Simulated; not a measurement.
# What KTaSe3 (model cell, started as cubic perovskite with Ta in the octahedra) distorts into, part 2 of 3

Aim: this structure of KTaSe3 (model cell, started as cubic perovskite with Ta in the octahedra) is to be tested for unstable modes, and one is followed downhill.

DFT LDA, scalar-relativistic, plane waves, PAW; PAW set soft_1.

So far, highest frequency on the path or at a solved wavevector (cm⁻¹): step 2 (response at finite wavevector) 303. Also lowest frequency on the path (cm⁻¹): step 2 -127.

The structure was built from a prototype and need not be the compound's stable phase.

## (5) Energy along the mode, all amplitudes (two of the runs are shown above)

An imaginary frequency means negative curvature, so the energy should fall and then rise again as anharmonic terms take over.

This step gave:

```
depth at the lowest point sampled  : 0.342 meV/atom
largest atomic shift at that point : 0.04 Å
```

Energy from the parent against largest atomic shift:

```csv
largest atomic shift (Å),energy from the parent (meV/atom)
0.0000,0
0.0400,-0.342
0.0800,2.67
0.1400,23.6
```

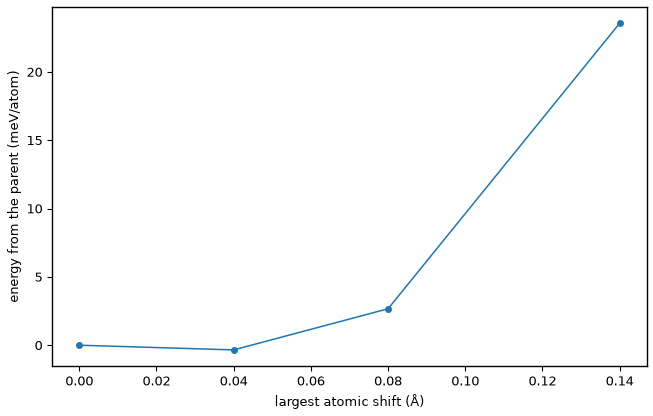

Energy from the parent against largest atomic shift.

Displacement at unit largest shift by atom:

| atom | x (Å) | y (Å) | z (Å) | size |
| --- | --- | --- | --- | --- |
| K1 | 0.00 | 0.00 | 0.00 | 0.00 |
| K2 | 0.00 | 0.00 | 0.00 | 0.00 |
| Ta3 | 0.00 | 0.00 | 0.00 | 0.00 |
| Ta4 | 0.00 | 0.00 | 0.00 | 0.00 |
| Se5 | 0.00 | 0.00 | 0.00 | 0.00 |
| Se6 | 0.00 | 0.00 | 0.00 | 0.00 |
| Se7 | 0.00 | -1.00 | 0.00 | 1.00 |
| Se8 | 0.00 | 1.00 | 0.00 | 1.00 |
| Se9 | -1.00 | 0.00 | 0.00 | 1.00 |
| Se10 | 1.00 | 0.00 | 0.00 | 1.00 |

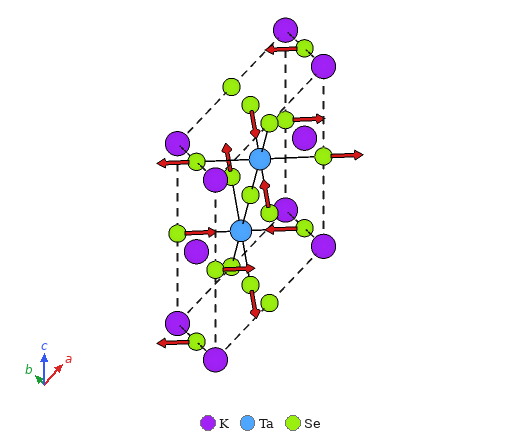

Displacement at unit largest shift as arrows, the longest 1 Å. Some periodic images of atoms are drawn too.

The lowest of the steps tried is at 0.04 Å, 0.342 meV/atom below the parent; the bottom of the well need not coincide with a step.

## (6) Relaxing from the distorted cell

Starting from the lowest point found, all atoms and the cell are let go, so that strain and other modes of the same symmetry can join in.

The input, input.yaml:

```yaml
crystal:
  lattice:
    - [4.998906978, 4.998906978, 0.0]
    - [4.998906978, 0.0, 4.998906978]
    - [4.998906978, 0.0, -4.998906978]
  atoms:
    - { symbol: K, position: [0.0, 0.0, 0.0] }
    - { symbol: K, position: [0.0, 0.5, 0.5] }
    - { symbol: Ta, position: [0.5, 0.25, 0.75] }
    - { symbol: Ta, position: [0.5, 0.75, 0.25] }
    - { symbol: Se, position: [0.5, 0.5, 0.5] }
    - { symbol: Se, position: [0.5, 0.0, 0.0] }
    - { symbol: Se, position: [-0.0080017492, 0.5040008746, 0.0040008746] }
    - { symbol: Se, position: [0.0080017492, -0.0040008746, 0.4959991254] }
    - { symbol: Se, position: [0.5, 0.4959991254, -0.0040008746] }
    - { symbol: Se, position: [0.5, 0.0040008746, 0.5040008746] }
kpoints:
  mp_grid: { grid: [8, 8, 8] }
hamiltonian:
  xc: lda
  pseudopotentials: { kind: paw, paw: { folder: soft_1 }, xc_functional: pbe }
scf:
  occupations: { method: methfessel_paxton, width: 0.2 }
output:
  forces: true
  stress: true
  eigenvalues: true
relax:
  adjacent_minimum: "off"
  f_tol: 0.002
  max_steps: 120
  cell: { stress_tol: 0.03 }
```

The run is started by

```
$ dft run input.yaml --threads 4 --pin off --max-ram 16384MiB --backend cpu --events-out ev --progress --plain --runs-dir out
```

Numbers of over 12 decimals in the logs are rounded to 6 here.

Log:

```text
[...]
Crystal: 10 atoms, lattice volume = 249.836 Å³
Basis set: ecut = 420 eV, 4909 PW (Γ)
Bands: 84, of which v1, the nominal top of the filled ones, is band 70 counted from 1 (69 counted from 0)
Symmetry: 16 space group operations
[...]
k-points: 59 of 512
[...]
SCF iter   1: F=—  HF=-54669.359392 eV  |F-HF|=—  |Δ(HF+E_count)|=         —  Δρ=4.55e-2  dr2=8.77e0  ethr=3.10e-3  ⟨swp⟩=7.3  Hψ=17852  notcnv=0
[...]
SCF iter  11: F=-54666.638172 eV  HF=-54666.638172 eV  |F-HF|=5.31e-10  |Δ(HF+E_count)|=   2.31e-9  S|Δr|=    0.00e0  Δρ=2.21e-6  dr2=1.51e-8  ethr=7.14e-11  ⟨swp⟩=4.0  Hψ=17572  notcnv=0
SCF 1 converged in 11 iterations: F = -54666.638172 eV  dr2 = 1.51e-8
[...]
relax step   1: F+E_penalty+E_count = -54666.63817194 eV  Δ(F+E_penalty+E_count) = +0.000e0 eV  max|allowed force component| = 4.197e-2 eV/Å  Δτ_max = 0.0000 Å  P = +0.022 GPa  Ω = 249.836 Å³  (11 SCF iters, dr2 threshold 1.00e-7 eV, accepted)
Crystal: 10 atoms, lattice volume = 249.871 Å³
[...]
SCF iter   5: F=-54666.638657 eV  HF=-54666.638657 eV  |F-HF|=8.12e-8  |Δ(HF+E_count)|=   2.17e-8  S|Δr|=    0.00e0  Δρ=4.21e-6  dr2=8.56e-8  ethr=7.86e-11  ⟨swp⟩=5.8  Hψ=20482  notcnv=0
SCF 2 converged in 5 iterations: F = -54666.638657 eV  dr2 = 8.56e-8
relax step   2: F+E_penalty+E_count = -54666.63865732 eV  Δ(F+E_penalty+E_count) = -4.854e-4 eV  max|allowed force component| = 2.529e-2 eV/Å  Δτ_max = 0.0033 Å  P = -0.009 GPa  Ω = 249.871 Å³  energy of the carried Pulay correction = -3.476e-6 eV  (5 SCF iters, dr2 threshold 1.10e-7 eV, accepted)
Crystal: 10 atoms, lattice volume = 249.663 Å³
[...]
SCF iter   6: F=-54666.639031 eV  HF=-54666.639031 eV  |F-HF|=7.28e-10  |Δ(HF+E_count)|=   4.01e-8  S|Δr|=    0.00e0  Δρ=1.08e-6  dr2=1.37e-9  ethr=2.86e-11  ⟨swp⟩=3.0  Hψ=19005  notcnv=0
SCF 3 converged in 6 iterations: F = -54666.639031 eV  dr2 = 1.37e-9
relax step   3: F+E_penalty+E_count = -54666.63903112 eV  Δ(F+E_penalty+E_count) = -3.738e-4 eV  max|allowed force component| = 6.101e-3 eV/Å  Δτ_max = 0.0060 Å  P = +0.025 GPa  Ω = 249.663 Å³  energy of the carried Pulay correction = +1.704e-5 eV  (6 SCF iters, dr2 threshold 4.00e-8 eV, accepted)
[...]
relax step   4: F+E_penalty+E_count = -54666.63903895 eV  Δ(F+E_penalty+E_count) = -7.825e-6 eV  max|allowed force component| = 3.994e-4 eV/Å  Δτ_max = 0.0019 Å  P = -0.027 GPa  Ω = 249.801 Å³  energy of the carried Pulay correction = +3.427e-6 eV  (6 SCF iters, dr2 threshold 2.33e-9 eV, accepted)
[...]
relax step   5: F+E_penalty+E_count = -54666.63905697 eV  Δ(F+E_penalty+E_count) = -1.802e-5 eV  max|allowed force component| = 1.555e-5 eV/Å  Δτ_max = 0.0004 Å  P = +0.000 GPa  Ω = 249.708 Å³  energy of the carried Pulay correction = +1.259e-5 eV  (5 SCF iters, dr2 threshold 3.34e-9 eV, accepted)
[...]
SCF iter   5: F=-54666.639046 eV  HF=-54666.639046 eV  |F-HF|=1.46e-11  |Δ(HF+E_count)|=  4.37e-11  S|Δr|=    0.00e0  Δρ=4.36e-8  dr2=6.64e-12  ethr=1.00e-12  ⟨swp⟩=4.4  Hψ=20346  notcnv=0
SCF 6 converged in 5 iterations: F = -54666.639046 eV  dr2 = 6.64e-12
relax step   6: F+E_penalty+E_count = -54666.63904640 eV  Δ(F+E_penalty+E_count) = +1.057e-5 eV  max|allowed force component| = 2.474e-5 eV/Å  Δτ_max = 0.0000 Å  P = +0.000 GPa  Ω = 249.708 Å³  stress off target by 5.25e-4 GPa  SCF on the basis re-selected at this cell (its energy is not comparable with the rows above)  (5 SCF iters)
basis re-selected at this cell: Δ(F+E_penalty+E_count) = +1.057e-5 eV, ΔP = -0.000 GPa vs the last step (what re-selecting the basis moved, of the pressure what is left beyond the Pulay correction that the steps carried, after the strain that the cell walked since its last selection, with what the two solves' SCF thresholds leave and, on support functions, any second-order correction that the steps lacked; it is no m [...]
SCF converged after 5 iterations
[...]
Free energy (F): -54666.639046 eV
[...]
Internal energy: -54666.644700 eV  (E = F + TS)
E sigma→0 (E₀):  -54666.640460 eV
Entropy (-TS):   0.005653 eV (0.565 meV/atom)
Fermi energy:    8.267578 eV
[...]
--- Forces (eV/Å), atoms counted from 1 ---
  atom   1  K      0.00000000    -0.00000000     0.00000000
  atom   2  K      0.00000000    -0.00000000     0.00000000
  atom   3  Ta    -0.00000000     0.00000000     0.00000000
  atom   4  Ta     0.00000000     0.00000000     0.00000000
  atom   5  Se     0.00000000     0.00000000     0.00000000
  atom   6  Se     0.00000000     0.00000000     0.00000000
  atom   7  Se     0.00000000     0.00002474     0.00000000
  atom   8  Se     0.00000000    -0.00002474     0.00000000
  atom   9  Se     0.00002474     0.00000000     0.00000000
  atom  10  Se    -0.00002474    -0.00000000     0.00000000
  max |Σ_I F_I| component: 6.51e-19 eV/Å
--- Stress (GPa, compression-positive) ---
        0.000525      -0.000000       0.000000
        0.000000       0.000525       0.000000
        0.000000       0.000000       0.000124
  P = ⅓ Tr σ = 0.0004 GPa (0.004 kbar)
--- Band table (eV; the first three rows and the last of 59) ---
  k-point 0: bands = [... 66 lower, 7.4383, 7.7923, 7.7923, 7.7933, 8.5107, 8.5107, 8.5220, 9.8319, ... 10 higher]
  k-point 1: bands = [... 66 lower, 7.5109, 7.9551, 7.9706, 8.0158, 8.3629, 8.3772, 8.4442, 10.1262, ... 10 higher]
  k-point 2: bands = [... 66 lower, 7.2705, 7.9633, 7.9823, 8.2003, 8.3701, 8.5091, 8.5287, 10.0416, ... 10 higher]
  k-point 58: bands = [... 66 lower, 6.5052, 6.5052, 7.5494, 7.5494, 9.2307, 9.2307, 10.1413, 10.1413, ... 10 higher]
--- Relaxed structure (5 steps of the walk, 5 accepted, 1 SCFs on fresh bases) ---
  F+E_penalty+E_count = -54666.63904640 eV   max|allowed force component| = 2.474e-5 eV/Å   (the final SCF, on the basis selected at the relaxed cell)
  cell:  # Å, volume = 249.7079 Å³
    - [4.998822, 4.998822, 0.0]
    - [4.998822, 0, 4.996512]
    - [4.998822, 0, -4.996512]
  atoms:
    - { symbol: K, position: [0, 0, 0] }
    - { symbol: K, position: [0, 0.5, 0.5] }
    - { symbol: Ta, position: [0.5, 0.250000, 0.75] }
    - { symbol: Ta, position: [0.5, 0.75, 0.250000] }
    - { symbol: Se, position: [0.5, 0.5, 0.5] }
    - { symbol: Se, position: [0.5, 0, 0] }
    - { symbol: Se, position: [-0.00568458, 0.502842, 0.00284229] }
    - { symbol: Se, position: [0.00568458, -0.00284229, 0.497158] }
    - { symbol: Se, position: [0.5, 0.497158, -0.00284229] }
    - { symbol: Se, position: [0.5, 0.00284229, 0.502842] }
```

Elapsed: 2.3 min, on 4 threads of Arm Neoverse V1, shared host; peak memory 1.3 GiB; 9.2 min of CPU time.

Relaxation path:

| step | energy less that of the first step (eV) | largest force component (eV/Å) | pressure (GPa) | volume (Å³) |
| --- | --- | --- | --- | --- |
| 1 | 0.0000 | 0.0420 | 0.02 | 249.84 |
| 2 | -0.0005 | 0.0253 | -0.01 | 249.87 |
| 3 | -0.0009 | 0.0061 | 0.02 | 249.66 |
| 4 | -0.0009 | 0.0004 | -0.03 | 249.80 |
| 5 | -0.0009 | 0.0000 | 0.00 | 249.71 |
| 6* | -0.0009 | 0.0000 | 0.00 | 249.71 |

Relaxation steps marked * repeat the geometry before them on a plane-wave basis chosen anew for their cell, so energy and pressure can jump there.

The run keeps the 16 symmetry operations that it works with, so distortions that break them were not tested.

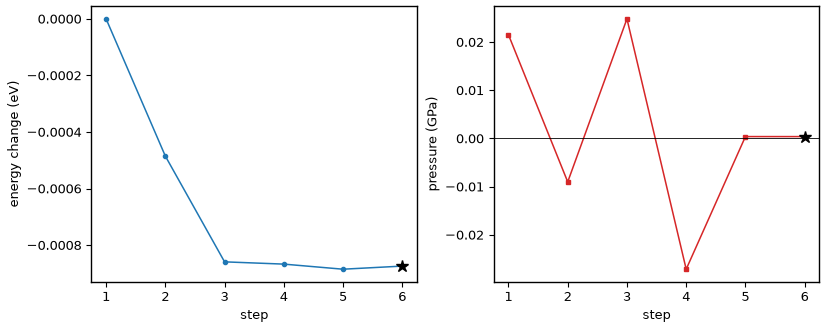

Energy and pressure along the relaxation. Stars mark steps on a basis chosen anew.

```csv
"conventional cell, symmetrised",before,after,change
a (Å),7.070,7.069,-0.0 %
b (Å),7.070,7.069,-0.0 %
c (Å),9.998,9.993,-0.0 %
volume (Å³/atom),24.98,24.97,-0.1 %
```

The atoms that moved most (Å, as changes of fractional coordinates times the final cell):

```csv
atom,dx,dy,dz,length
Se9,0.012,0.000,0.000,0.012
Se7,0.000,0.012,0.000,0.012
Se8,0.000,-0.012,0.000,0.012
Se10,-0.012,0.000,0.000,0.012
```

The relaxed structure:

```cif
data_structure
_symmetry_space_group_name_H-M 'P 1'
_symmetry_Int_Tables_number 1
_cell_length_a 7.0694
_cell_length_b 7.0678
_cell_length_c 7.0678
_cell_angle_alpha 89.974
_cell_angle_beta 59.992
_cell_angle_gamma 59.992
_cell_volume 249.71
loop_
_atom_site_label
_atom_site_type_symbol
_atom_site_fract_x
_atom_site_fract_y
_atom_site_fract_z
_atom_site_occupancy
K1 K 0.00000 0.00000 0.00000 1
K2 K 0.00000 0.50000 0.50000 1
Ta3 Ta 0.50000 0.25000 0.75000 1
Ta4 Ta 0.50000 0.75000 0.25000 1
Se5 Se 0.50000 0.50000 0.50000 1
Se6 Se 0.50000 0.00000 0.00000 1
Se7 Se 0.99432 0.50284 0.00284 1
Se8 Se 0.00568 0.99716 0.49716 1
Se9 Se 0.50000 0.49716 0.99716 1
Se10 Se 0.50000 0.00284 0.50284 1
```

This step gave:

* pressure: 3.92e-4 GPa
* volume per atom: 24.97 Å³

The distorted start has space group I4/mcm; the relaxation ends in I4/mcm.

## (7) The new phase in its own primitive cell

The relaxed structure is symmetrised, reduced to its primitive cell and relaxed tightly, as its phonons need.

input.yaml, the sections that differ from step 6:

```yaml
crystal:
  lattice:
    - [-3.5347010252, 3.5347010252, 4.9965117441]
    - [3.5347010252, -3.5347010252, 4.9965117441]
    - [3.5347010252, 3.5347010252, -4.9965117441]
  atoms:
    - { symbol: K, position: [0.75, 0.75, 0.0] }
    - { symbol: K, position: [0.25, 0.25, 0.0] }
    - { symbol: Ta, position: [0.0, 0.5, 0.5] }
    - { symbol: Ta, position: [0.5, 0.0, 0.5] }
    - { symbol: Se, position: [0.25, 0.75, 0.5] }
    - { symbol: Se, position: [0.75, 0.25, 0.5] }
    - { symbol: Se, position: [0.7471577101, 0.2471577101, 0.9943154202] }
    - { symbol: Se, position: [0.2528422899, 0.7528422899, 0.0056845798] }
    - { symbol: Se, position: [0.7528422899, 0.7471577101, 0.5] }
    - { symbol: Se, position: [0.2471577101, 0.2528422899, 0.5] }
relax:
  adjacent_minimum: "off"
  f_tol: 0.001
  max_steps: 60
  cell: { stress_tol: 0.01 }
# kpoints, hamiltonian, scf, output: as in step 6
```

Log:

```text
[...]
Crystal: 10 atoms, lattice volume = 249.708 Å³
Basis set: ecut = 420 eV, 4909 PW (Γ)
Bands: 84, of which v1, the nominal top of the filled ones, is band 70 counted from 1 (69 counted from 0)
Symmetry: 16 space group operations
[...]
k-points: 59 of 512
[...]
- { symbol: K, position: [0.250000, 0.250000, 0.0] }
    - { symbol: Ta, position: [0.0, 0.5, 0.5] }
    - { symbol: Ta, position: [0.5, 0.0, 0.5] }
    - { symbol: Se, position: [0.250000, 0.75, 0.5] }
    - { symbol: Se, position: [0.75, 0.250000, 0.5] }
    - { symbol: Se, position: [0.7471577101, 0.247158, 0.994315] }
    - { symbol: Se, position: [0.252842, 0.752842, 0.00568458] }
    - { symbol: Se, position: [0.7528422899, 0.7471577101, 0.5] }
    - { symbol: Se, position: [0.247158, 0.252842, 0.5] }
[key lines of the parts left out:]
SCF converged after 6 iterations
Free energy (F): -54666.639046 eV
Fermi energy:    8.267578 eV
P = ⅓ Tr σ = 0.0004 GPa (0.004 kbar)
```

Elapsed: 53 s, on 4 threads; peak memory 1.3 GiB.

Little changed from the start: no atom moved by 0.005 Å and no cell edge by 0.1 %.

This step gave:

* pressure: 3.90e-4 GPa

The largest force component left is 0.017 meV/Å and the pressure is 0.000 GPa, within the tolerances set. The cell now holds 24.97 Å³/atom.

(Continued in part 3 of 3.)

[Logs are printed without paths, hosts, clocks, repeated set-up lines and the standing remarks that a program may print on its own settings, such as how far it seeks lower states.]

[Hosts, paths, dates, database ids (printed as entryN), source tags and the programs' standing remarks are cut or masked in the printed files.]
